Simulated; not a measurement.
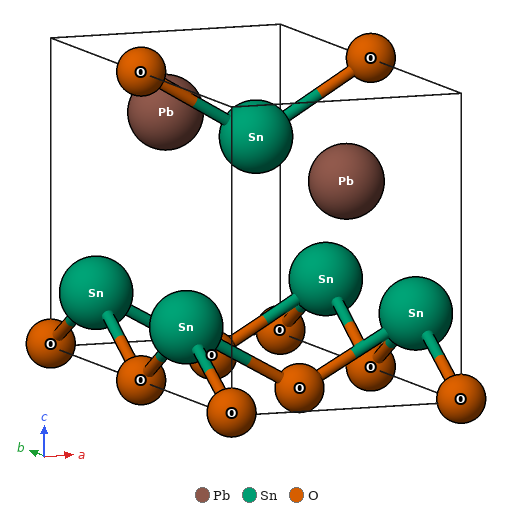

System: Sn₃PbO₄, space group Pmm2 (No. 25) (cell built by us, not taken from a database). The picture shows the cell.

The given structure:
```
CELL_PARAMETERS angstrom
3.84199 0.00000 0.00000
0.00000 7.64716 0.00000
0.00000 0.00000 4.85843
ATOMIC_POSITIONS crystal
Pb 0.50000 0.00000 0.73721
Sn 0.00000 0.25095 0.23074
O 0.50000 0.25940 0.00919
O 0.00000 0.00000 0.01011
Sn 0.50000 0.50000 0.76994
Sn 0.00000 0.74905 0.23074
O 0.50000 0.74060 0.00919
O 0.00000 0.50000 0.00287
```

Calculation: Born effective charges by linear response at the zone centre, in units of the proton charge, Cartesian axes of the given cell; DFT, r2SCAN, plane waves, PAW. Level: r2SCAN, no spin polarisation.

| setting | value |
| --- | --- |
| periodic directions | 3 |
| potentials | PAW |
| wave cutoff | 500 eV |
| k mesh | 6×4×4 |

Predict the mean Born effective charge of each atom. The cases: Pb; Sn 1; O 1; O 2; Sn 2; Sn 3; O 3; O 4.

The largest in size is that of Pb, 3.30 e, and the charges add up to 0.00 e. Pb and O 4 are equally anisotropic; for O 4: its diagonal components run from −3.12 to −2.72 e.

```json
{"atom": "Pb", "mean Born effective charge (e)": "3.30", "Born charge xx (e)": "3.455", "Born charge zz (e)": "3.064"}
{"atom": "Sn 1", "mean Born effective charge (e)": "2.96", "Born charge xx (e)": "3.075", "Born charge zz (e)": "2.730"}
{"atom": "O 1", "mean Born effective charge (e)": "-3.02", "Born charge xx (e)": "-3.206", "Born charge zz (e)": "-2.834"}
{"atom": "O 2", "mean Born effective charge (e)": "-3.09", "Born charge xx (e)": "-3.021", "Born charge zz (e)": "-2.978"}
{"atom": "Sn 2", "mean Born effective charge (e)": "2.90", "Born charge xx (e)": "2.946", "Born charge zz (e)": "2.841"}
{"atom": "Sn 3", "mean Born effective charge (e)": "2.96", "Born charge xx (e)": "3.075", "Born charge zz (e)": "2.730"}
{"atom": "O 3", "mean Born effective charge (e)": "-3.02", "Born charge xx (e)": "-3.206", "Born charge zz (e)": "-2.834"}
{"atom": "O 4", "mean Born effective charge (e)": "-2.98", "Born charge xx (e)": "-3.117", "Born charge zz (e)": "-2.717"}
```

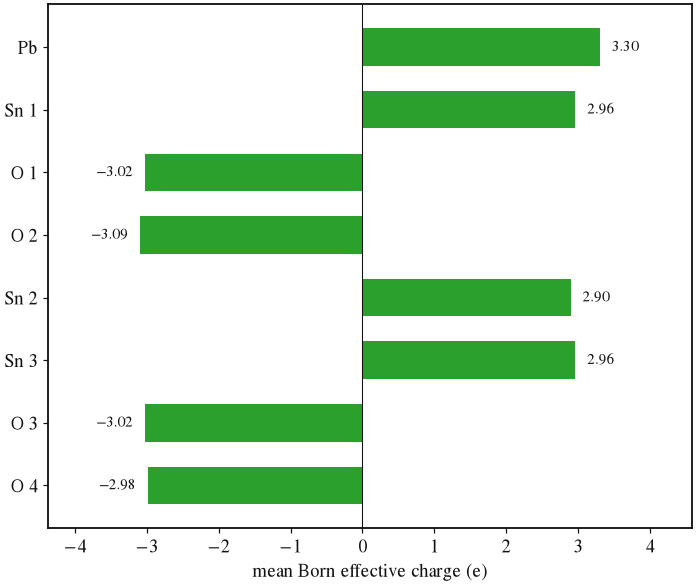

Note: empty bands loosely converged; reference bands not vouched for.

Timing: the run behind this (8 atoms in its input) took 86 s on one NVIDIA H100 GPU, with 2 threads of AMD EPYC 7R13 (Zen 3). The host was shared with other jobs. The program was a development build.
